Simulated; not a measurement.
# Single-point calculation, with input and output: CH7FOSi2

The run: single-point calculation of CH7FOSi2, SMILES CO[SiH](F)[SiH3]. Method and program: RKS B2GP-PLYP/def2-TZVPPP.

The geometry comes from this level: PBE0-D4/def2-TZVP.

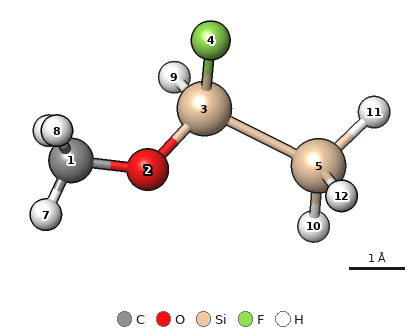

**Figure 1.** The input geometry (ball-and-stick view, seen at an oblique angle; atoms are numbered from 1 in the order of the input).

**Input**
```yaml
crystal:
  periodic: [false, false, false]
  atoms:
    - {symbol: C, position_ang: [-1.618480, 0.307735, 1.583000]}
    - {symbol: O, position_ang: [-0.906509, 0.257598, 0.363549]}
    - {symbol: Si, position_ang: [0.550366, -0.440876, 0.158446]}
    - {symbol: F, position_ang: [0.428320, -2.036786, 0.271978]}
    - {symbol: Si, position_ang: [1.281286, 0.132759, -1.986860]}
    - {symbol: H, position_ang: [-0.946705, 0.465215, 2.434576]}
    - {symbol: H, position_ang: [-2.322648, 1.139596, 1.534980]}
    - {symbol: H, position_ang: [-2.176518, -0.619314, 1.740718]}
    - {symbol: H, position_ang: [1.454257, -0.043898, 1.273934]}
    - {symbol: H, position_ang: [1.467757, 1.606073, -2.066967]}
    - {symbol: H, position_ang: [2.582421, -0.529378, -2.271090]}
    - {symbol: H, position_ang: [0.283353, -0.293724, -3.002364]}
basis:
  gaussian: {orbitals: def2-TZVPPP}
hamiltonian: {xc: {name: B2GP-PLYP}}
output: {forces: true}
```

Machine: 4 threads of Arm Neoverse V1, 23 GiB of memory available, shared host.

Run as:
```bash
dft run in.yaml --threads 4 --pin off --events-out ev --progress --plain --max-ram 10444MiB
```

**The program's output**
```
Error: [file] can't be read: No such file or directory (os error 2)
```

**What the run reported**

- outcome: refused by the program

A setting was made wrong on purpose: basis. The program refused the input: “[file] can't be read: No such file or directory (os error 2)”

Time and hardware: the run behind this (12 atoms in its input) lasted 0.05 s of wall time on 4 threads of Arm Neoverse V1. The machine was shared with other jobs. The program was a development build.
